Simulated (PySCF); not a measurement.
## Electronic structure of C4H3F3OSi in real space

```
atom    x (Å)    y (Å)    z (Å)
   C   2.5233  -0.1969  -1.0779
   C   1.7937   0.0721  -0.1594
  Si   0.6483   0.4708   1.2287
   C  -1.0126   0.9117   0.3472
   O  -1.5867   1.9611   0.4336
   C  -1.6103  -0.2167  -0.5259
   F  -2.8669  -0.0030  -0.9142
   F  -0.8725  -0.4023  -1.6325
   F  -1.5937  -1.3824   0.1469
   H   3.1597  -0.4314  -1.8826
   H   0.3880  -0.7009   2.0634
   H   1.0309   1.6818   1.9466
```

Geometry: GFN2-xTB.

Level of theory: PBE0/pcSseg-1, SCF density, gas phase, non-relativistic in PySCF.

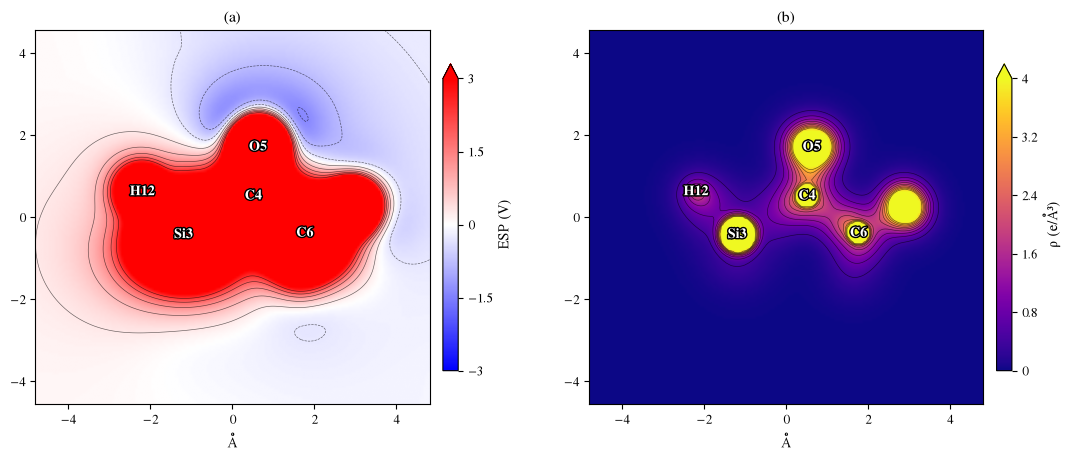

Figure 1. (a) electrostatic potential; (b) electron density on the plane of atoms Si3, C4 and C6.

Question: What does the map show?

Answer:
- Atoms in the plane: Si, C, O and H.
- C–O (1.20 Å): the density is about 3.4 e/Å³ at the midpoint.
- C–Si (1.93 Å): the density is about 0.9 e/Å³ at the midpoint.
- Si–H (1.46 Å): ρ is about 0.83 e/Å³ halfway.
- In this plane, outside the dense part of the molecule, the potential is most negative (−1.4 V) near O5.

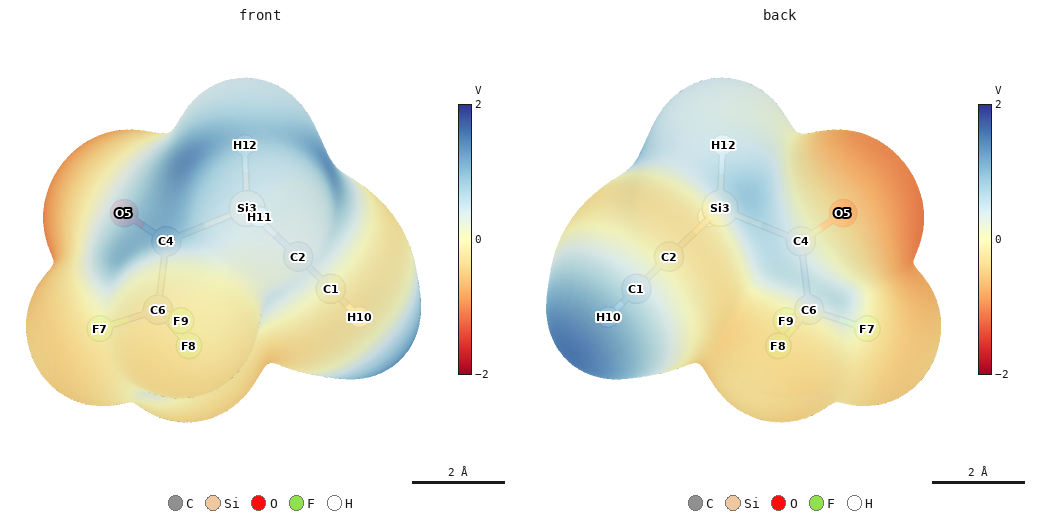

Figure 2. The molecular electrostatic potential painted on the density surface at 0.001 e/bohr³, seen from the front and from behind; the colour scale runs from red (negative) to blue (positive).

Question: Describe the electrostatic potential map.

Answer: The most negative region (about −1.1 V) lies over O5, the most positive (about +1.6 V) over H10. O5 is a likely acceptor of a hydrogen bond.

Question: What dipole moment does the calculation give?

Answer: Its dipole moment is 2.69 D.

Cost: the PBE0/pcSseg-1 NMR shielding run behind this (12 atoms in its input) took 95 s of wall time on one thread of Intel Xeon at 2.5 GHz, with a peak memory of 0.78 GiB. The host was shared, so the time is rough.
